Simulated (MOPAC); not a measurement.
# GaH2BrO (SMILES [OH][GaH][Br]) at PM6

What is the adiabatic ionisation energy of GaH2BrO at PM6? 

The results are computed with MOPAC 23.2.5.

5 further runs of the same task are left out: 5 set aside as unsound or not needed.

## Step 1: The molecule

The species is GaH2BrO (5 atoms), meant as a singlet with charge 0. As SMILES, `[OH][GaH][Br]`. All atoms were displaced at random from a relaxed shape. The run starts from this shape.

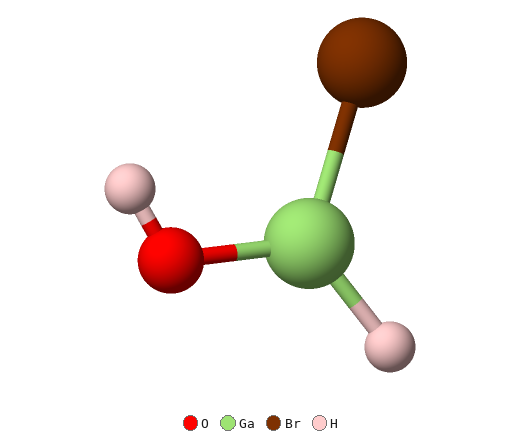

Viewed from a chosen angle; oxygen red, gallium green, bromine brown, hydrogen pink.

## Step 2: A geometry optimisation at PM6

calc.mop reads:

```
PM6 CYCLES=300 DISP EF GNORM=0.05 BONDS PRECISE THREADS=1 AUX(PRECISION=6)
BrGaH2O charge 0

O     -1.234246 +1     0.314261 +1    -0.520389 +1
Ga     0.414737 +1     0.294117 +1     0.102237 +1
Br     1.216911 +1    -1.742752 +1     0.681939 +1
H     -1.645858 +1    -0.571472 +1    -0.550982 +1
H      1.266229 +1     1.600823 +1     0.222148 +1
```

On the command line:

```bash
$ mopac calc.mop
```

calc.out, shortened:

```text
MOPAC v23.2.5
PM6 CALCULATION RESULTS
[...]
 *  GNORM      - EXIT WHEN GRADIENT NORM DROPS BELOW 0.050
[...]
           Empirical Formula: H2 O Ga Br  =     5 atoms
      MOLECULAR POINT GROUP   :   Cs
[...]
 CYCLE:     1 TIME:   0.000 TIME LEFT:  2.00D  GRAD.:    80.024 HEAT: -68.81124
[...]
 CYCLE:    23 TIME:   0.000 TIME LEFT:  2.00D  GRAD.:     0.014 HEAT: -72.63805
[...]
     SCF FIELD WAS ACHIEVED
[...]
                              SUM =        -72.63805 KCAL/MOL = FINAL HEAT OF FORMATION
          TOTAL ENERGY            =       -608.01555 EV
          ELECTRONIC ENERGY       =      -1199.74803 EV
          CORE-CORE REPULSION     =        591.73248 EV
          COSMO AREA              =        104.68 SQUARE ANGSTROMS
          COSMO VOLUME            =         89.32 CUBIC ANGSTROMS
          GRADIENT NORM           =          0.01425          =       0.00637 PER ATOM
          IONIZATION POTENTIAL    =         11.182495 EV
          HOMO LUMO ENERGIES (EV) =        -11.182 -0.794
          NO. OF FILLED LEVELS    =          9
          MOLECULAR WEIGHT        =        167.6542         POINT GROUP:  Cs
[...]
                             CARTESIAN COORDINATES
   1    O       -1.215109324     0.262413966    -0.506515138
   2   Ga        0.462266934     0.320439424     0.113460409
   3   Br        1.193611548    -1.753814025     0.676206703
   4    H       -1.722795434    -0.542896171    -0.584454418
   5    H        1.079023521     1.658362366     0.158027327
           Empirical Formula: H2 O Ga Br  =     5 atoms
      MOLECULAR POINT GROUP   :   Cs
[...]
              NET ATOMIC CHARGES AND DIPOLE CONTRIBUTIONS
  ATOM NO.   TYPE          CHARGE      No. of ELECS.   s-Pop       p-Pop       d-Pop
    1          O          -0.587038        6.5870     1.74291     4.84413
    2         Ga           0.225506        2.7745     1.24263     1.53187
    3         Br          -0.152740        7.1527     1.97900     5.17045     0.00329
    4          H           0.335832        0.6642     0.66417
    5          H           0.178439        0.8216     0.82156
 DIPOLE           X         Y         Z       TOTAL
 POINT-CHG.     1.197     1.439     0.248     1.888
 HYBRID        -0.623    -1.148    -0.073     1.308
 SUM            0.574     0.292     0.174     0.667
[...]
 * JOB ENDED NORMALLY *
[...]
```

Run time: 0.06 s. Hardware: 1 thread of Arm Neoverse V1, shared host.

Steps, from the record of the run:

| step | energy from the first frame kept (eV) | largest force (eV/Å) |
| --- | --- | --- |
| 0 | 0.0000 | 2.9059 |
| 1 | -0.0679 | 1.5560 |
| 2 | -0.1255 | 0.3171 |
| 3 | -0.1333 | 0.2961 |
| 4 | -0.1444 | 0.2265 |
| 5 | -0.1491 | 0.2074 |
| 6 | -0.1550 | 0.1886 |
| 7 | -0.1600 | 0.1801 |
| 8 | -0.1639 | 0.0999 |
| 9 | -0.1650 | 0.0498 |
| 10 | -0.1654 | 0.0352 |
| 11 | -0.1656 | 0.0344 |
| 12 | -0.1658 | 0.0309 |
| 13 | -0.1658 | 0.0182 |
| 14 | -0.1659 | 0.0096 |
| 15 | -0.1659 | 0.0084 |
| 16 | -0.1659 | 0.0081 |
| 17 | -0.1659 | 0.0080 |
| 18 | -0.1659 | 0.0074 |
| 19 | -0.1659 | 0.0091 |
| 20 | -0.1659 | 0.0071 |
| 21 | -0.1659 | 0.0036 |
| 22 | -0.1659 | 0.0004 |

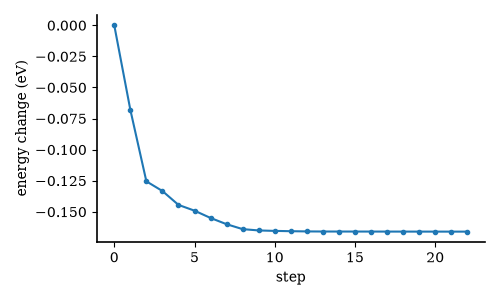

Energy along the run.

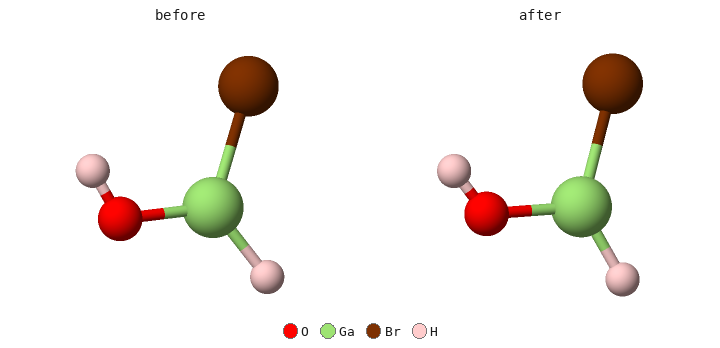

Before and after, at one scale.

After the run. Bond lengths: O1–Ga2 1.789 Å, Ga2–Br3 2.270 Å, O1–H4 0.955 Å, Ga2–H5 1.474 Å. Angles: O1–Ga2–Br3 111.0°, O1–Ga2–H5 115.6°, Br3–Ga2–H5 133.4°, Ga2–O1–H4 123.6°.

## Step 3: The doublet cation: a geometry optimisation at PM6

mol.mop reads:

```
CYCLES=300 UHF GNORM=0.05 DISP DOUBLET CHARGE=1 PM6 AUX(PRECISION=9) THREADS=1
BrGaH2O charge 1

O     -1.215109 +1     0.262414 +1    -0.506515 +1
Ga     0.462267 +1     0.320439 +1     0.113460 +1
Br     1.193612 +1    -1.753814 +1     0.676207 +1
H     -1.722795 +1    -0.542896 +1    -0.584454 +1
H      1.079024 +1     1.658362 +1     0.158027 +1
```

On the command line:

```bash
$ mopac mol.mop
```

mol.out, shortened:

```text
MOPAC v23.2.5
PM6 CALCULATION RESULTS
[...]
 *  GNORM      - EXIT WHEN GRADIENT NORM DROPS BELOW 0.050
[...]
           Empirical Formula: H2 O Ga Br  =     5 atoms
      MOLECULAR POINT GROUP   :   Cs
[...]
 CYCLE:     1 TIME:   0.016 TIME LEFT:  2.00D  GRAD.:    66.532 HEAT:  174.0772
[...]
 CYCLE:    27 TIME:   0.000 TIME LEFT:  2.00D  GRAD.:     0.032 HEAT:  169.5461
[...]
     SCF FIELD WAS ACHIEVED
[...]
                              SUM =        169.54608 KCAL/MOL = FINAL HEAT OF FORMATION
          TOTAL ENERGY            =       -597.51345 EV
          ELECTRONIC ENERGY       =      -1179.36332 EV
          CORE-CORE REPULSION     =        581.84987 EV
          COSMO AREA              =        106.50 SQUARE ANGSTROMS
          COSMO VOLUME            =         90.92 CUBIC ANGSTROMS
          GRADIENT NORM           =          0.03152          =       0.01410 PER ATOM
          IONIZATION POTENTIAL    =         17.302458 EV
          ALPHA SOMO LUMO (EV)    =        -17.611 -6.743
          BETA  SOMO LUMO (EV)    =        -17.302 -9.673
          NO. OF ALPHA ELECTRONS  =          9
          NO. OF BETA  ELECTRONS  =          8
          MOLECULAR WEIGHT        =        167.6542         POINT GROUP:  Cs
[...]
                             CARTESIAN COORDINATES
   1    O       -1.218631237     0.252992636    -0.508057293
   2   Ga        0.406839202     0.395119722     0.081716523
   3   Br        1.237898803    -1.819379656     0.703298685
   4    H       -1.814622658    -0.490148411    -0.626936251
   5    H        1.251610105     1.605743817     0.229475943
           Empirical Formula: H2 O Ga Br  =     5 atoms
      MOLECULAR POINT GROUP   :   Cs
[...]
              NET ATOMIC CHARGES AND DIPOLE CONTRIBUTIONS
  ATOM NO.   TYPE          CHARGE      No. of ELECS.   s-Pop       p-Pop       d-Pop
    1          O          -0.491583        6.4916     1.70644     4.78514
    2         Ga           0.410048        2.5900     1.26565     1.32430
    3         Br           0.446949        6.5531     1.98059     4.56904     0.00342
    4          H           0.372944        0.6271     0.62706
    5          H           0.261641        0.7384     0.73836
 DIPOLE           X         Y         Z       TOTAL
 POINT-CHG.     1.587     0.642     0.507     1.785
 HYBRID        -0.798    -1.346    -0.112     1.569
 SUM            0.789    -0.704     0.395     1.128
[...]
 * JOB ENDED NORMALLY *
[...]
```

It took 0.1 s on 1 thread of Arm Neoverse V1, shared host.

Step by step:

```
step  energy from the first frame kept (eV)  largest force (eV/Å)
   0                                 0.0000                2.1579
   2                                -0.1611                0.5545
   4                                -0.1764                0.1954
   6                                -0.1843                0.2313
   8                                -0.1894                0.1158
  10                                -0.1942                0.0926
  12                                -0.1953                0.0333
  14                                -0.1958                0.0260
  16                                -0.1962                0.0219
  18                                -0.1963                0.0163
  20                                -0.1964                0.0137
  22                                -0.1965                0.0073
  24                                -0.1965                0.0027
  26                                -0.1965                0.0010
```

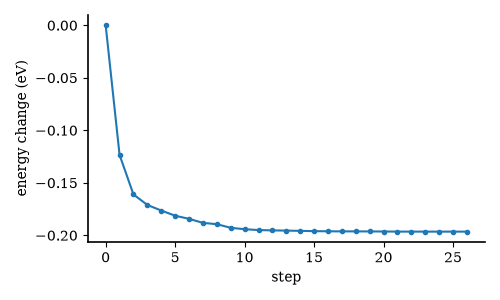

Energy along the run.

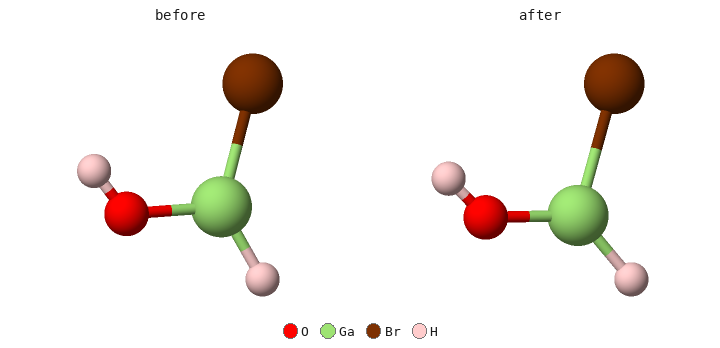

Before and after, at one scale.

After the run. Bond lengths: O1–Ga2 1.735 Å, Ga2–Br3 2.446 Å, O1–H4 0.960 Å, Ga2–H5 1.484 Å. Angles: O1–Ga2–Br3 109.3°, O1–Ga2–H5 129.4°, Br3–Ga2–H5 121.3°, Ga2–O1–H4 133.4°.

## Step 4: Outcome

At PM6:

| quantity | value |
| --- | --- |
| run 1, PM6: total energy at the end | -22.34416 Eh |
| run 1, PM6: dipole moment | 0.67 D |
| run 1, PM6: HOMO energy | -11.18 eV |
| run 1, PM6: LUMO energy | -0.79 eV |
| run 1, PM6: HOMO–LUMO gap | 10.39 eV |
| run 1, PM6: heat of formation | -72.6 kcal/mol |
| doublet cation: total energy at the end | -21.95821 Eh |
| doublet cation: HOMO energy (over α and β) | -17.30 eV |
| doublet cation: LUMO energy (over α and β) | -9.67 eV |
| doublet cation: heat of formation | 169.5 kcal/mol |
| doublet cation: ⟨S²⟩ | 0.754 |
| adiabatic ionisation energy (to the doublet cation, no zero-point term) | 10.502 eV |

What this shows: The adiabatic ionisation energy (to the doublet cation, no zero-point term) is 10.50 eV (242 kcal/mol). The optimisation (run 1, PM6) took 22 steps and changed the energy by -0.166 eV. The optimisation (doublet cation) took 26 steps and changed the energy by -0.196 eV.
